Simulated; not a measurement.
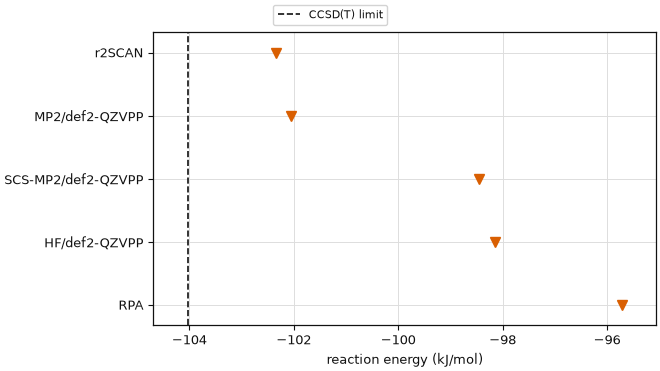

Electronic reaction energy of SiNH₄OBr (N[SiH](O)Br) + CH₃FGeO₂ ([OH][Ge]1([F])[CH2][O]1) → SiNH₃OBrF (N[Si](O)(F)Br) + CH₄GeO₂ ([OH][GeH]1[CH2][O]1) (SMILES in brackets) at several levels (functionals in def2-TZVPP unless a basis is named), isolated molecules at PBE0-D4 triple-zeta geometries, minima by their frequencies, no zero-point or thermal terms. The line is frozen-core CCSD(T) at the basis limit (MP2 extrapolated from triple and quadruple zeta, plus CCSD(T) less MP2 in a smaller set). RPA holds a correlation term that converges slowly with the basis, so part of the distance to the limit is basis error. The distance of MP2/def2-QZVPP and SCS-MP2/def2-QZVPP to the limit includes basis error. The limit lies 5.3 kJ/mol from CCSD(T)/def2-TZVPP, so the line itself is uncertain by a part of that.

Question: Which level comes closest to the line (CCSD(T) limit), and which misses most?

Answer: Closest r2SCAN (−102.3 kJ/mol), against −104.0 kJ/mol; farthest RPA (−95.7 kJ/mol).

Question: What range do the values span, the line included?

Answer: From −104.0 kJ/mol (CCSD(T) limit) to −95.7 kJ/mol (RPA).

Note: no scalar relativity up to krypton; outer-core shells are correlated without core-valence functions, which makes the correlated values less sure.
